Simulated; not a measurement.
# K2Br3: one candidate structure, part 2 of 3

Where does K2Br3 go from the start given, A-type sesquioxide type (P-3m1, No. 164)?

DFT r2SCAN, scalar-relativistic, plane waves, PAW.

## 3. Rough relaxation on the coarse mesh

input.yaml

```yaml
crystal:
  lattice:
    - [4.9012727528, 0.0, 0.0]
    - [-2.4506363764, 4.2446267148, 0.0]
    - [0.0, 0.0, 7.6255842575]
  atoms:
    - { symbol: K, position: [0.3333333333, 0.6666666667, 0.245] }
    - { symbol: K, position: [0.6666666667, 0.3333333333, 0.755] }
    - { symbol: Br, position: [0.0, 0.0, 0.0] }
    - { symbol: Br, position: [0.3333333333, 0.6666666667, 0.645] }
    - { symbol: Br, position: [0.6666666667, 0.3333333333, 0.355] }
basis:
  ecutwfc: 500
kpoints:
  mp_grid: { grid: [6, 6, 2] }
hamiltonian:
  xc: r2scan
scf:
  occupations: { method: gaussian, width: 0.1 }
  lower_state_search: "off"
output:
  forces: true
  stress: true
  eigenvalues: true
relax:
  adjacent_minimum: "off"
  f_tol: 0.04
  max_steps: 70
  cell: { stress_tol: 0.4 }
```

Command:

```bash
dft run input.yaml --threads 1 --pin off --max-ram 2560MiB --backend cpu --events-out ev --progress --plain --runs-dir out
```

The program printed:

```text
Warning: RAYON_NUM_THREADS=1 ignored (pool sized by the plan → 1); use --threads N
Engine: dft, x86_64-unknown-linux-gnu
Pseudopotentials: kind: paw
Pseudopotential: K, paw, valence charge 9, recommended cutoff 500 eV (meta_gga), K.paw
Pseudopotential: Br, paw, valence charge 7, recommended cutoff 500 eV (meta_gga), Br.paw
Functional definition: r2SCAN
  parameter k0 = 0.174
  parameter k1 = 0.065
  parameter a1 = 4.9479
  exchange = r2scan_x(k0 = k0, k1 = k1, a1 = a1)
  correlation = r2scan_c
Crystal: 5 atoms, lattice volume = 158.643 Å³
Basis set: ecut = 500 eV, 4041 PW (Γ), exchange–correlation on 144×144×240 points (64 copies of the dense FFT grid, shifted against one another)
Bands: 25, of which v1, the nominal top of the filled ones, is band 20 counted from 1 (19 counted from 0)
Symmetry: 12 space group operations
Space group: P-3m1 (ITA 164), of the structure as read, at distance tolerance 5.4e-5 Å
k-points: 14 of 72
Non-local potential: K, projectors of the file, l = 0: 3, l = 1: 2, l = 2: 2
Non-local potential: Br, projectors of the file, l = 0: 2, l = 1: 2, l = 2: 2
PAW form: soft (Blöchl's): semilocal exchange-correlation on the pseudo side does not see the compensation charge
PAW frozen core: K, regenerated for the run's functional (the file was generated under x = pbe(κ = 0.804, μ = 0.2195149727645171), c = pbe(β = 0.06672455060314922))
PAW frozen core: Br, regenerated for the run's functional (the file was generated under x = pbe(κ = 0.804, μ = 0.2195149727645171), c = pbe(β = 0.06672455060314922))
PAW one-centre angular grid: K, 302 points (default); XC on 160 Gauss nodes
PAW one-centre angular grid: Br, 302 points (default); XC on 160 Gauss nodes
Initial density: superposition of atomic densities (neutral atoms: chi_scale 0, normalization atom), corrected by the library's trained network
Initial wavefunctions: pseudopotential atomic-orbital guess
Functional: x = r2scan, c = r2scan; τ floored in thin density (d = 2e-4 eV/Å³)
SCF iter   1: F=-11469.901019 eV  HF=-11469.873524 eV  |F-HF|=2.75e-2  |Δ(HF+E_count)|=         —  Δρ=2.76e-3  dr2=1.06e-2  dr2_τ=7.19e-3  ethr=1.77e-3  ⟨swp⟩=7.8  Hψ=2037  notcnv=0
preconditioner: auto → LDOS  [metal: Δε(μ)=0.026 eV  Ē_g=14.124 eV  σ=0.100 eV  W_gap=0.14  n_scr=22 (ndim 8)  ℏωp=17.4 eV  f_vac=0.069  D(μ)=11.42/eV (n_scr^D=122)  β→1.0]
SCF iter   2: F=-11469.904877 eV  HF=-11469.905337 eV  |F-HF|=4.60e-4  |Δ(HF+E_count)|=   3.18e-2  Δρ=1.13e-3  dr2=2.16e-3  dr2_τ=2.59e-4  ethr=2.72e-5  ⟨swp⟩=2.0  Hψ=854  notcnv=0  defer=14
SCF iter   3: F=-11469.905212 eV  HF=-11469.905431 eV  |F-HF|=2.19e-4  |Δ(HF+E_count)|=   9.39e-5  Δρ=4.40e-4  dr2=5.62e-4  dr2_τ=1.81e-5  ethr=5.54e-6  ⟨swp⟩=2.4  Hψ=697  notcnv=0  defer=14
SCF iter   4: F=-11469.905389 eV  HF=-11469.905469 eV  |F-HF|=8.03e-5  |Δ(HF+E_count)|=   3.86e-5  Δρ=2.42e-4  dr2=1.46e-4  dr2_τ=2.85e-6  ethr=1.44e-6  ⟨swp⟩=2.3  Hψ=577  notcnv=0  defer=14
SCF iter   5: F=-11469.905430 eV  HF=-11469.905460 eV  |F-HF|=3.03e-5  |Δ(HF+E_count)|=   9.01e-6  Δρ=7.88e-5  dr2=3.52e-5  dr2_τ=2.85e-7  ethr=3.75e-7  ⟨swp⟩=2.8  Hψ=662  notcnv=0  defer=14
SCF iter   6: F=-11469.905508 eV  HF=-11469.905525 eV  |F-HF|=1.76e-5  |Δ(HF+E_count)|=   6.48e-5  Δρ=5.51e-5  dr2=1.95e-5  dr2_τ=5.51e-8  ethr=9.02e-8  ⟨swp⟩=1.0  Hψ=336  notcnv=0  defer=14
SCF iter   7: F=-11469.905519 eV  HF=-11469.905522 eV  |F-HF|=2.90e-6  |Δ(HF+E_count)|=   2.80e-6  Δρ=2.97e-5  dr2=3.82e-6  dr2_τ=9.81e-8  ethr=4.99e-8  ⟨swp⟩=1.0  Hψ=336  notcnv=0  defer=14
SCF iter   8: F=-11469.905522 eV  HF=-11469.905522 eV  |F-HF|=1.24e-7  |Δ(HF+E_count)|=   4.62e-7  Δρ=1.11e-5  dr2=2.41e-7  dr2_τ=1.68e-8  ethr=9.79e-9  ⟨swp⟩=2.0  Hψ=420  notcnv=0  defer=14
SCF iter   9: F=-11469.905522 eV  HF=-11469.905522 eV  |F-HF|=3.94e-9  |Δ(HF+E_count)|=   2.35e-7  Δρ=3.15e-6  dr2=2.34e-8  dr2_τ=2.45e-9  ethr=2.56e-10  ⟨swp⟩=11.2  Hψ=1848  notcnv=0
SCF 1 converged in 9 iterations: F = -11469.905522 eV  dr2 = 2.34e-8
relax step   1: F+E_penalty+E_count = -11469.90552206 eV  Δ(F+E_penalty+E_count) = +0.000e0 eV  max|allowed force component| = 8.007e-1 eV/Å  Δτ_max = 0.0000 Å  P = +4.315 GPa  Ω = 158.643 Å³  (9 SCF iters, dr2 threshold 1.00e-7 eV, accepted)
Crystal: 5 atoms, lattice volume = 174.489 Å³
Basis set: ecut = 500 eV, 4467 PW (Γ), exchange–correlation on 144×144×240 points (64 copies of the dense FFT grid, shifted against one another)
Initial density: handed on by an earlier stage of this run
Initial wavefunctions: those handed on with the density
iter 1 solved again at ethr=2.04e-3 eV; its pass at ethr=3.10e-3 eV (dr2=7.97e-1 eV) is discarded
SCF iter   1: F=-11469.814994 eV  HF=-11470.053375 eV  |F-HF|=2.38e-1  |Δ(HF+E_count)|=         —  Δρ=1.31e-2  dr2=7.98e-1  dr2_τ=3.73e0  ethr=2.04e-3  ⟨swp⟩=1.0  Hψ=2541  notcnv=0
preconditioner: auto → LDOS  [metal: Δε(μ)=0.022 eV  Ē_g=13.761 eV  σ=0.100 eV  W_gap=0.12  n_scr=22 (ndim 8)  ℏωp=16.6 eV  f_vac=0.085  D(μ)=13.28/eV (n_scr^D=134)  β→1.0]
SCF iter   2: F=-11470.164900 eV  HF=-11470.503521 eV  |F-HF|=3.39e-1  |Δ(HF+E_count)|=   4.50e-1  Δρ=1.38e-2  dr2=4.34e-1  dr2_τ=2.22e-2  ethr=2.04e-3  ⟨swp⟩=3.8  Hψ=841  notcnv=0
SCF iter   3: F=-11470.259201 eV  HF=-11470.397839 eV  |F-HF|=1.39e-1  |Δ(HF+E_count)|=   1.06e-1  Δρ=4.59e-3  dr2=1.53e-1  dr2_τ=4.03e-4  ethr=1.11e-3  ⟨swp⟩=2.1  Hψ=752  notcnv=0  defer=9
SCF iter   4: F=-11470.319849 eV  HF=-11470.381261 eV  |F-HF|=6.14e-2  |Δ(HF+E_count)|=   1.66e-2  Δρ=3.01e-3  dr2=6.78e-2  dr2_τ=2.59e-4  ethr=3.93e-4  ⟨swp⟩=2.0  Hψ=450  notcnv=0  defer=9
SCF iter   5: F=-11470.363918 eV  HF=-11470.368789 eV  |F-HF|=4.87e-3  |Δ(HF+E_count)|=   1.25e-2  Δρ=1.20e-3  dr2=7.30e-3  dr2_τ=2.45e-4  ethr=1.74e-4  ⟨swp⟩=1.0  Hψ=429  notcnv=0  defer=9
SCF iter   6: F=-11470.368566 eV  HF=-11470.368552 eV  |F-HF|=1.38e-5  |Δ(HF+E_count)|=   2.37e-4  Δρ=3.84e-4  dr2=3.75e-4  dr2_τ=1.21e-5  ethr=1.87e-5  ⟨swp⟩=2.3  Hψ=628  notcnv=0  defer=9
SCF iter   7: F=-11470.368768 eV  HF=-11470.368780 eV  |F-HF|=1.18e-5  |Δ(HF+E_count)|=   2.28e-4  Δρ=1.51e-4  dr2=4.88e-5  dr2_τ=2.17e-6  ethr=9.61e-7  ⟨swp⟩=2.2  Hψ=586  notcnv=0  defer=10
SCF iter   8: F=-11470.368786 eV  HF=-11470.368786 eV  |F-HF|=3.13e-7  |Δ(HF+E_count)|=   6.68e-6  Δρ=4.10e-5  dr2=4.40e-6  dr2_τ=2.43e-7  ethr=1.25e-7  ⟨swp⟩=2.2  Hψ=589  notcnv=0  defer=10
SCF iter   9: F=-11470.368787 eV  HF=-11470.368787 eV  |F-HF|=1.86e-7  |Δ(HF+E_count)|=   1.15e-6  Δρ=1.00e-5  dr2=3.51e-7  dr2_τ=1.45e-8  ethr=1.28e-9  ⟨swp⟩=10.5  Hψ=2102  notcnv=0
SCF 2 converged in 9 iterations: F = -11470.368787 eV  dr2 = 3.51e-7
relax step   2: F+E_penalty+E_count = -11470.36878720 eV  Δ(F+E_penalty+E_count) = -4.633e-1 eV  max|allowed force component| = 1.578e-1 eV/Å  Δτ_max = 0.1999 Å  P = +1.038 GPa  Ω = 174.489 Å³  energy of the carried Pulay correction = -1.809e-3 eV  (9 SCF iters, dr2 threshold 5.00e-7 eV, accepted)
Crystal: 5 atoms, lattice volume = 188.290 Å³
Basis set: ecut = 500 eV, 4755 PW (Γ), exchange–correlation on 144×144×240 points (64 copies of the dense FFT grid, shifted against one another)
iter 1 solved again at ethr=1.26e-4 eV; its pass at ethr=3.10e-3 eV (dr2=4.90e-2 eV) is discarded
SCF iter   1: F=-11470.393788 eV  HF=-11470.059689 eV  |F-HF|=3.34e-1  |Δ(HF+E_count)|=         —  Δρ=3.01e-3  dr2=4.94e-2  dr2_τ=1.72e-1  ethr=1.26e-4  ⟨swp⟩=1.4  Hψ=2462  notcnv=0
preconditioner: auto → LDOS  [metal: Δε(μ)=0.021 eV  Ē_g=13.706 eV  σ=0.100 eV  W_gap=0.12  n_scr=22 (ndim 8)  ℏωp=16.0 eV  f_vac=0.100  D(μ)=11.85/eV (n_scr^D=110)  β→1.0]
SCF iter   2: F=-11470.416604 eV  HF=-11470.433908 eV  |F-HF|=1.73e-2  |Δ(HF+E_count)|=   3.74e-1  Δρ=2.00e-3  dr2=2.20e-2  dr2_τ=2.66e-4  ethr=1.26e-4  ⟨swp⟩=2.9  Hψ=772  notcnv=0
SCF iter   3: F=-11470.420064 eV  HF=-11470.433735 eV  |F-HF|=1.37e-2  |Δ(HF+E_count)|=   1.73e-4  Δρ=1.39e-3  dr2=1.52e-2  dr2_τ=4.43e-5  ethr=5.65e-5  ⟨swp⟩=2.4  Hψ=528  notcnv=0
SCF iter   4: F=-11470.426277 eV  HF=-11470.432636 eV  |F-HF|=6.36e-3  |Δ(HF+E_count)|=   1.10e-3  Δρ=9.74e-4  dr2=7.00e-3  dr2_τ=2.86e-5  ethr=3.91e-5  ⟨swp⟩=1.0  Hψ=406  notcnv=0
SCF iter   5: F=-11470.430558 eV  HF=-11470.431683 eV  |F-HF|=1.12e-3  |Δ(HF+E_count)|=   9.53e-4  Δρ=5.19e-4  dr2=1.35e-3  dr2_τ=1.89e-5  ethr=1.79e-5  ⟨swp⟩=1.0  Hψ=406  notcnv=0
SCF iter   6: F=-11470.431435 eV  HF=-11470.431522 eV  |F-HF|=8.67e-5  |Δ(HF+E_count)|=   1.62e-4  Δρ=2.28e-4  dr2=1.50e-4  dr2_τ=6.36e-6  ethr=3.46e-6  ⟨swp⟩=2.0  Hψ=490  notcnv=0
SCF iter   7: F=-11470.431591 eV  HF=-11470.431589 eV  |F-HF|=1.85e-6  |Δ(HF+E_count)|=   6.79e-5  Δρ=4.30e-5  dr2=5.89e-6  dr2_τ=2.19e-7  ethr=3.84e-7  ⟨swp⟩=2.7  Hψ=645  notcnv=0
SCF iter   8: F=-11470.431595 eV  HF=-11470.431594 eV  |F-HF|=1.06e-7  |Δ(HF+E_count)|=   5.03e-6  Δρ=7.96e-6  dr2=1.58e-7  dr2_τ=1.01e-8  ethr=1.28e-9  ⟨swp⟩=5.6  Hψ=2006  notcnv=0
SCF 3 converged in 8 iterations: F = -11470.431595 eV  dr2 = 1.58e-7
relax step   3: F+E_penalty+E_count = -11470.43159459 eV  Δ(F+E_penalty+E_count) = -6.281e-2 eV  max|allowed force component| = 7.441e-2 eV/Å  Δτ_max = 0.0590 Å  P = -0.293 GPa  Ω = 188.290 Å³  energy of the carried Pulay correction = -3.250e-3 eV  (8 SCF iters, dr2 threshold 5.00e-7 eV, accepted)
[... 13 lines left out ...]
relax step   4: F+E_penalty+E_count = -11470.45083813 eV  Δ(F+E_penalty+E_count) = -1.924e-2 eV  max|allowed force component| = 6.170e-2 eV/Å  Δτ_max = 0.0439 Å  P = -0.311 GPa  Ω = 186.897 Å³  energy of the carried Pulay correction = -3.110e-3 eV  (8 SCF iters, dr2 threshold 5.00e-7 eV, accepted)
[... 13 lines left out ...]
relax step   5: F+E_penalty+E_count = -11470.49755294 eV  Δ(F+E_penalty+E_count) = -4.671e-2 eV  max|allowed force component| = 3.254e-2 eV/Å  Δτ_max = 0.1186 Å  P = -0.118 GPa  Ω = 181.496 Å³  energy of the carried Pulay correction = -2.555e-3 eV  (8 SCF iters, dr2 threshold 5.00e-7 eV, accepted)
[... 13 lines left out ...]
relax step   6: F+E_penalty+E_count = -11470.51781043 eV  Δ(F+E_penalty+E_count) = -2.026e-2 eV  max|allowed force component| = 9.335e-2 eV/Å  Δτ_max = 0.1131 Å  P = +0.161 GPa  Ω = 178.092 Å³  energy of the carried Pulay correction = -2.196e-3 eV  (8 SCF iters, dr2 threshold 5.00e-7 eV, accepted)
[... 14 lines left out ...]
relax step   7: F+E_penalty+E_count = -11470.52312534 eV  Δ(F+E_penalty+E_count) = -5.315e-3 eV  max|allowed force component| = 4.968e-2 eV/Å  Δτ_max = 0.1307 Å  P = +0.071 GPa  Ω = 180.799 Å³  energy of the carried Pulay correction = -2.482e-3 eV  (9 SCF iters, dr2 threshold 5.00e-7 eV, accepted)
[... 12 lines left out ...]
relax step   8: F+E_penalty+E_count = -11470.52491877 eV  Δ(F+E_penalty+E_count) = -1.793e-3 eV  max|allowed force component| = 2.032e-3 eV/Å  Δτ_max = 0.0416 Å  P = -0.020 GPa  Ω = 181.402 Å³  energy of the carried Pulay correction = -2.545e-3 eV  (8 SCF iters, dr2 threshold 1.54e-7 eV, accepted)
Basis set: ecut = 500 eV, 4603 PW (Γ), exchange–correlation on 180×180×200 points (64 copies of the dense FFT grid, shifted against one another)
Initial wavefunctions: pseudopotential atomic-orbital guess (no wavefunctions were taken with the density)
iter 1 solved again at ethr=1.23e-7 eV; its pass at ethr=3.10e-3 eV (dr2=4.78e-5 eV) is discarded
SCF iter   1: F=-11470.528298 eV  HF=-11470.528250 eV  |F-HF|=4.75e-5  |Δ(HF+E_count)|=         —  Δρ=2.49e-4  dr2=1.07e-5  dr2_τ=5.19e-5  ethr=1.23e-7  ⟨swp⟩=4.5  Hψ=3294  notcnv=0
preconditioner: auto → LDOS  [metal: Δε(μ)=0.070 eV  Ē_g=14.074 eV  σ=0.100 eV  W_gap=0.35  n_scr=22 (ndim 8)  ℏωp=16.3 eV  f_vac=0.100  D(μ)=10.56/eV (n_scr^D=108)  β→1.0]
SCF iter   2: F=-11470.528300 eV  HF=-11470.528300 eV  |F-HF|=2.04e-8  |Δ(HF+E_count)|=   4.96e-5  Δρ=1.61e-5  dr2=2.31e-7  dr2_τ=1.11e-7  ethr=2.74e-8  ⟨swp⟩=2.0  Hψ=681  notcnv=0
SCF iter   3: F=-11470.528262 eV  HF=-11470.528262 eV  |F-HF|=3.32e-8  |Δ(HF+E_count)|=   3.76e-5  Δρ=6.10e-6  dr2=5.15e-8  dr2_τ=1.49e-8  ethr=5.91e-10  ⟨swp⟩=2.0  Hψ=611  notcnv=0
SCF iter   4: F=-11470.528262 eV  HF=-11470.528262 eV  |F-HF|=4.61e-9  |Δ(HF+E_count)|=   1.56e-8  Δρ=2.39e-6  dr2=7.24e-9  dr2_τ=3.96e-10  ethr=1.32e-10  ⟨swp⟩=2.0  Hψ=467  notcnv=0
SCF iter   5: F=-11470.528262 eV  HF=-11470.528262 eV  |F-HF|=3.04e-10  |Δ(HF+E_count)|=   2.42e-9  Δρ=6.05e-7  dr2=5.22e-10  dr2_τ=2.44e-11  ethr=8.21e-12  ⟨swp⟩=6.1  Hψ=1451  notcnv=0
SCF 9 converged in 5 iterations: F = -11470.528262 eV  dr2 = 5.22e-10
relax step   9: F+E_penalty+E_count = -11470.52826230 eV  Δ(F+E_penalty+E_count) = -3.344e-3 eV  max|allowed force component| = 2.242e-3 eV/Å  Δτ_max = 0.0000 Å  P = -0.023 GPa  Ω = 181.402 Å³  stress off target by 2.94e-2 GPa  SCF on the basis re-selected at this cell (its energy is not comparable with the rows above)  (5 SCF iters)
basis re-selected at this cell: Δ(F+E_penalty+E_count) = -3.344e-3 eV, ΔP = -0.003 GPa vs the last step (what re-selecting the basis moved, of the pressure what is left beyond the Pulay correction that the steps carried, after the strain that the cell walked since its last selection, with what the two solves' SCF thresholds leave and, on support functions, any second-order correction that the steps lacked; it is no measure of the basis error at this ecutwfc). The dense FFT grid was sized anew with the basis: this SCF ran on 45×45×50 points, the steps before it on 36×36×60, so part of this shift can come from that change (see relax.cell in the input reference). This SCF's stress stands 2.94e-2 GPa from its target on what of the cell is left free (relax.cell.stress_tol is 4.00e-1 GPa) and its largest allowed force component is 2.24e-3 eV/Å (relax.f_tol is 4.00e-2 eV/Å): within both
SCF converged after 5 iterations
Free energy (F): -11470.528262 eV
Harris-Foulkes:  -11470.528262 eV  (|F-HF|=3.04e-10)
Internal energy: -11470.475450 eV  (E = F + TS)
E sigma→0 (E₀):  -11470.501856 eV
Entropy (-TS):   -0.052813 eV (-10.563 meV/atom)
Fermi energy:    0.624379 eV
--- Per-component energies (eV) ---
  E_band       = -326.428555
  E_kinetic    = 909.401586
  E_local      = -1996.545879  (includes V_loc(G=0)·N_el)
  E_nonlocal   = 234.371327
  E_hartree    = 642.065065
  E_xc         = -1019.281553
  E_vxc        = -715.564602  (∫ρ·V_xc dr)
  E_paw        = -8386.404967  (= ΣΔE_a)
  E_vpaw       = -82.372576  (= ΣTr[D̂ρ^β])
  E_aug_tail   = -0.000005  (compensation charges beyond the density's cutoff)
  E_vtau       = 40.150920  (kinetic-family band-sum trace: ∫τ·v_τ [+ j·A + Jᵃ·Aᵃ] dr)
  E_ewald      = -1853.214072
  E_core_change = -0.866951  (= ΣΔE_core)
  E_smearing   = -0.052813  (= −TS)
  E_closure    = 0.000000  (closes the sum)
  Σ components = -11470.528262   (vs F -11470.528262, Δ=0.00e0)
--- Forces (eV/Å), atoms counted from 1 ---
  atom   1  K     -0.00000000    -0.00000000    -0.00224240
  atom   2  K      0.00000000     0.00000000     0.00224240
  atom   3  Br    -0.00000000    -0.00000000     0.00000000
  atom   4  Br     0.00000000    -0.00000000     0.00136394
  atom   5  Br     0.00000000     0.00000000    -0.00136394
  max |Σ_I F_I| component: 1.04e-17 eV/Å
--- Stress (GPa, compression-positive) ---
       -0.029418       0.000000       0.000000
        0.000000      -0.029418       0.000000
        0.000000       0.000000      -0.009866
  P = ⅓ Tr σ = -0.0229 GPa (-0.229 kbar)
--- Band table (eV; the first three rows and the last of 14) ---
  k-point 0: bands = ["-28.4189", "-28.4101", "-12.7764", "-12.4267", "-12.3833", "-11.1717", "-11.1717", "-11.1537", "-11.1367", "-11.1367", "-11.1261", "-0.6888", "-0.6888", "-0.4321", "-0.3723", "-0.2856", "-0.2856", "0.4262", "0.5145", "0.5145", "6.1017", "8.0836", "8.0836", "8.6692", "9.4638"]
  k-point 1: bands = ["-28.4177", "-28.4112", "-12.7698", "-12.6345", "-12.2763", "-11.1651", "-11.1651", "-11.1429", "-11.1429", "-11.1155", "-11.0105", "-0.7858", "-0.7858", "-0.6332", "-0.1787", "-0.0586", "-0.0340", "-0.0340", "0.3185", "0.3185", "7.6299", "7.8528", "8.8597", "8.8597", "9.3711"]
  k-point 2: bands = ["-28.4182", "-28.4105", "-12.7717", "-12.4549", "-12.3980", "-11.1761", "-11.1667", "-11.1412", "-11.1352", "-11.1307", "-11.1024", "-0.8387", "-0.7360", "-0.6036", "-0.2286", "-0.1917", "0.0490", "0.2966", "0.4013", "0.4810", "6.5187", "8.0209", "8.1629", "8.5766", "9.2420"]
  k-point 13: bands = ["-28.4139", "-28.4139", "-12.6312", "-12.6252", "-12.6252", "-11.1457", "-11.1230", "-11.1230", "-11.1123", "-11.0012", "-11.0012", "-1.1661", "-1.1661", "-0.8688", "0.0282", "0.0282", "0.1173", "0.3733", "0.3733", "0.4309", "8.2185", "8.8465", "9.1361", "9.3155", "9.3155"]
--- Relaxed structure (8 steps of the walk, 8 accepted, 1 SCFs on fresh bases) ---
  F+E_penalty+E_count = -11470.52826230 eV   max|allowed force component| = 2.242e-3 eV/Å   (the final SCF, on the basis selected at the relaxed cell)
  cell:  # Å, volume = 181.4019 Å³
    - [5.593768629756713, -2.5138559112740465e-33, 1.2036676545485037e-17]
    - [-2.7968843148783566, 4.8443457362617846, -6.018338272742521e-18]
    - [1.8727113508516374e-17, -1.6910643288882698e-32, 6.694253322576148]
  atoms:
    - { symbol: K, position: [0.33333333333333337, 0.6666666666666667, 0.2096725351594067] }
    - { symbol: K, position: [0.6666666666666667, 0.33333333333333337, 0.7903274648405935] }
    - { symbol: Br, position: [-1.8659451499491015e-34, 1.058711834714227e-35, -5.459694892557993e-19] }
    - { symbol: Br, position: [0.33333333333333337, 0.6666666666666667, 0.7005705407868538] }
    - { symbol: Br, position: [0.6666666666666667, 0.33333333333333337, 0.29942945921314634] }
```

It took 2.6 min on 1 thread of AMD EPYC 7R43 (Zen 3), shared host; peak memory 0.92 GiB.

Relaxation path:

```csv
step,energy from step 1 (eV/cell),largest force component (eV/Å),pressure (GPa),volume (Å³)
1,0.0000,0.8007,4.32,158.64
2,-0.4633,0.1578,1.04,174.49
3,-0.5261,0.0744,-0.29,188.29
4,-0.5453,0.0617,-0.31,186.90
5,-0.5920,0.0325,-0.12,181.50
6,-0.6123,0.0934,0.16,178.09
7,-0.6176,0.0497,0.07,180.80
8,-0.6194,0.0020,-0.02,181.40
9,-0.6227,0.0022,-0.02,181.40
```

Step 1 is the start. Step 9 repeats the geometry before it on a plane-wave basis chosen anew for that cell, so its energy need not be comparable with the rows above.

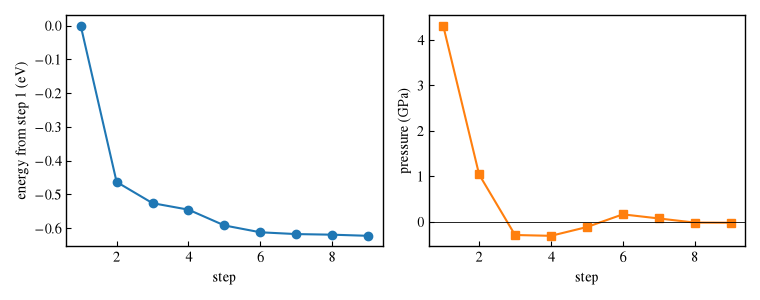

Energy and pressure along the relaxation.

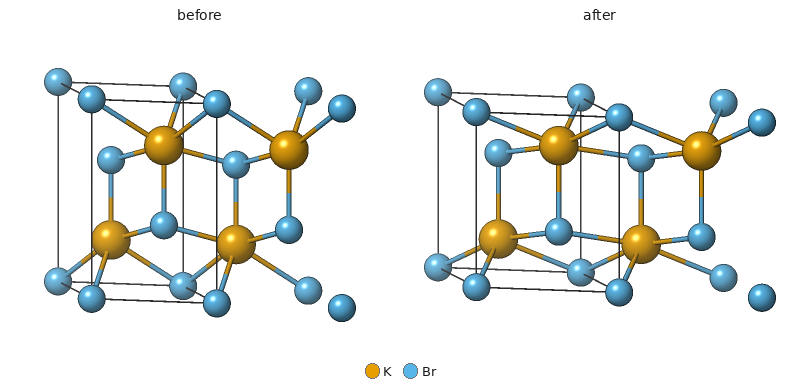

Before and after, at one scale.

|  | before | after | change |
| --- | --- | --- | --- |
| a (Å) | 4.901 | 5.594 | +14.1 % |
| b (Å) | 4.901 | 5.594 | +14.1 % |
| c (Å) | 7.626 | 6.694 | -12.2 % |
| volume (Å³/atom) | 31.73 | 36.28 | +14.3 % |
| shortest distance (Å) | 2.951 | 3.285 | +11.3 % |
| space group (0.01 Å) | P-3m1 | P-3m1 | same |

The run keeps the 12 symmetry operations of the start, so it could not have lowered the symmetry.

(Continued in part 3 of 3.)
